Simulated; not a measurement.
CH₆BFO: several calculations on one system

### Relaxation

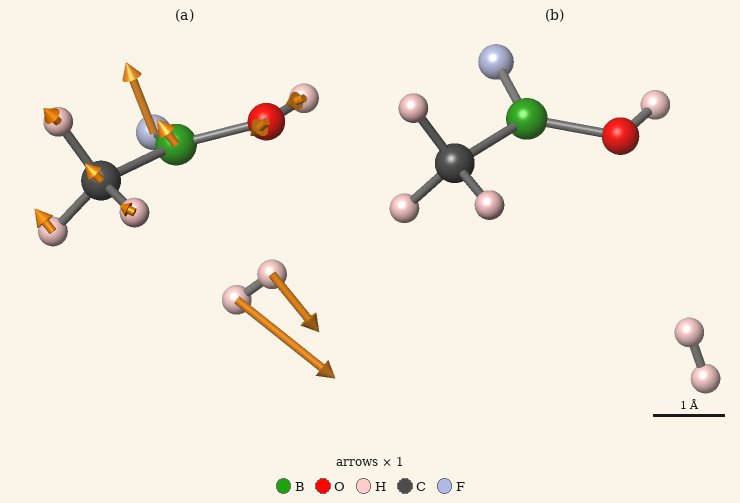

The structure of CH₆BFO before (left) and after (right) a relaxation, at one scale. The orange arrows give the displacements, at their true length.

The picture is a ball-and-stick view, seen at a tilt.

The run was meant to prepare an end point of a later path (reaction) calculation, from a guessed geometry; whether the relaxed structure still is that end point isn't judged here.

These are results of an electronic-structure code, RHF/6-31G*, not measurements. Settings: no spin polarisation; force threshold 0.03 eV/Å; at most 50 steps.

Q: Summarise the run.

A: The largest move after the best rigid fit is that of an H atom, 1.79 Å. By element the largest moves are H 1.79 Å, F 1.14 Å, B 0.46 Å, O 0.40 Å, C 0.34 Å. Near-neighbour distances that change, for instance: H–H 0.700 → 0.731 Å, B–O 1.375 → 1.347 Å. Among other motions, groups turn about B–C by about 30°. Over 29 accepted moves (33 points after the start) the energy falls by 0.294 eV. Largest force component: 1.1 eV/Å at the start, 0.027 eV/Å at the end. The line search rejected the trial steps at points 13, 16, 29, 31 of the run, counted from 0. The forces were under the threshold at step 28 (counted from 0), but the run went on from there.

Limits of the set-up: the start holds two separate molecules, 2.2 Å apart at their closest, whose relative position is a soft coordinate and is computed without a dispersion correction; Hartree-Fock leaves out electron correlation.

### Relaxation

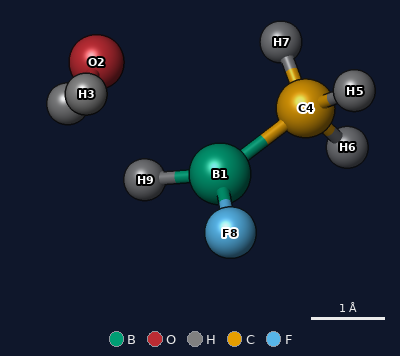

Starting structure of CH₆BFO. The picture is a ball-and-stick view, seen at a tilt.

The run was meant to prepare an end point of a later path (reaction) calculation, from a guessed geometry; whether the relaxed structure still is that end point isn't judged here.

The calculation used RHF/6-31G*.

Input
```yaml
crystal:
  periodic: [false, false, false]
  atoms:
    - { symbol: B, position_ang: [0.043435, 0.507612, -0.411477] }
    - { symbol: O, position_ang: [0.002095, 0.084702, 2.162377] }
    - { symbol: H, position_ang: [-0.808822, -0.390581, 2.29339] }
    - { symbol: C, position_ang: [1.437376, 0.016892, -0.937485] }
    - { symbol: H, position_ang: [1.479411, -1.063416, -1.028501] }
    - { symbol: H, position_ang: [1.60661, 0.436492, -1.930677] }
    - { symbol: H, position_ang: [2.257424, 0.350755, -0.31114] }
    - { symbol: F, position_ang: [-1.051129, -0.200552, -0.641301] }
    - { symbol: H, position_ang: [-0.126959, 1.556993, 0.128373] }
    - { symbol: H, position_ang: [-0.265742, 0.981803, 1.906238] }
basis:
  gaussian: { orbitals: "6-31G*" }
hamiltonian:
  xc: hf
relax:
  f_tol: 0.03
  max_steps: 50
output:
  orbitals: {}
```

Command:
```bash
dft run input.yaml --threads 1 --pin off --max-ram 2048MiB --backend cpu --events-out ev --progress --plain --runs-dir out
```

> What does the optimiser find from here?

The atom that moves furthest after the best rigid fit is H10 (0.53 Å). Largest moves by element: H 0.53 Å, O 0.25 Å, B 0.11 Å, F 0.11 Å, C 0.09 Å. Among the contacts that change: O2–H10 0.971 → 0.949 Å, B1–F8 1.324 → 1.334 Å, B1–C4 1.569 → 1.574 Å. After 10 accepted moves (11 points after the start) the energy has fallen by 4.14 kcal/mol. The largest force component goes from 1.2 to 0.024 eV/Å. The line search rejected the trial step at point 2 of the run, counted from 0.

The structure at the end:

```xyz
10

B    -0.0006    0.5986   -0.4530
O     0.0743    0.1121    1.9248
H    -0.6343   -0.5194    1.9496
C     1.3985    0.0055   -0.8615
H     1.4252   -1.0785   -0.8061
H     1.6214    0.2892   -1.8908
H     2.1967    0.4062   -0.2446
F    -1.0963   -0.1559   -0.5542
H    -0.1821    1.7599   -0.2530
H    -0.2290    0.8630    2.4187
```

After the run, drawn alike:

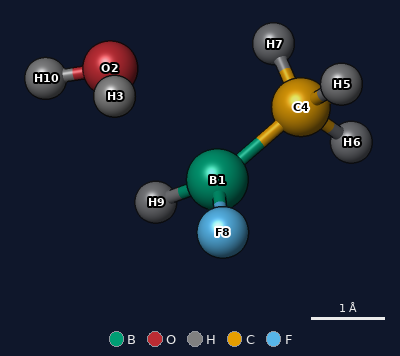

Limits of the set-up: Hartree-Fock leaves out electron correlation.

### Path

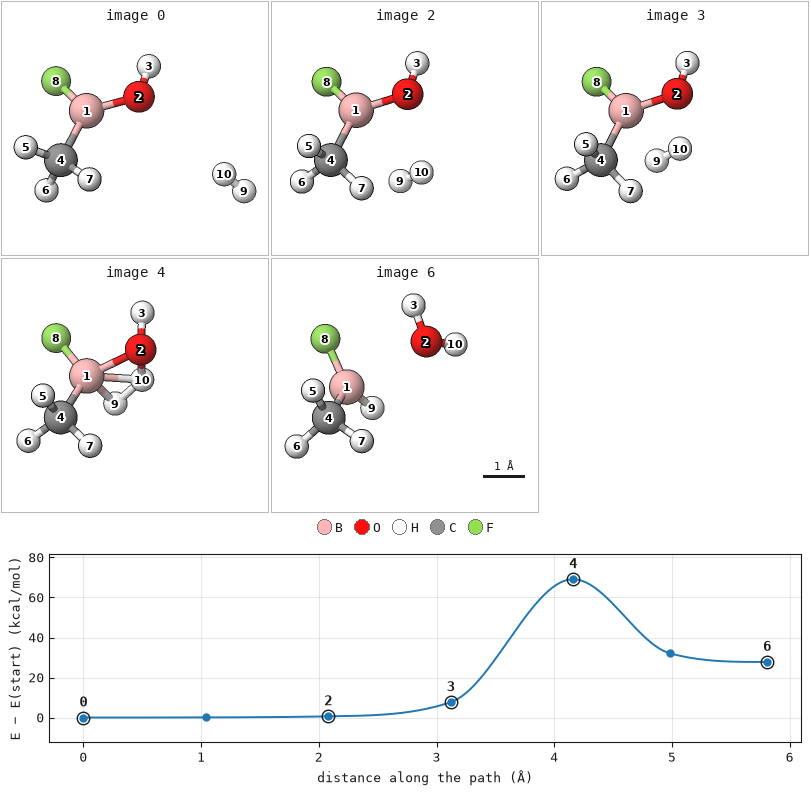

NEB run on CH6BFO, made up at the start of CH₄BFO and H₂. Images are numbered from 0 (start) to 6 (end). A ball-and-stick model, seen at a tilt.

Theory: RHF/6-31G* in the program. Settings: 5 movable images; climbing image; force threshold 0.03 eV/Å; iteration limit 60; starting path through a guess of the saddle point.

> Describe the mechanism and the energy profile.

Breaking: B1–O2 (1.35 → 1.56 at the top → 2.43 Å), H9–H10 (0.73 → 1.02 at the top → 2.82 Å). Forming: B1–H9 (4.49 → 1.39 at the top → 1.19 Å), O2–H10 (2.97 → 1.22 at the top → 0.95 Å). The highest point, image 4, lies 69.1 kcal/mol above the start and 41.3 kcal/mol above the end; the end is at +27.8 kcal/mol relative to the start. The band converged in 24 iterations. The largest component of the band force went from 8.4 to 0.016 eV/Å. The climbing image converged on the top of the path. Its vibrational analysis gives one imaginary mode (2005i cm⁻¹), as a transition state must have.

Limits of the set-up: the start holds two separate molecules, 3.0 Å apart at their closest, whose relative position is a soft coordinate and is computed without a dispersion correction; Hartree-Fock leaves out electron correlation.

The run took 120 s on 1 thread of Arm Neoverse V1 (shared host), peak memory 0.12 GiB.
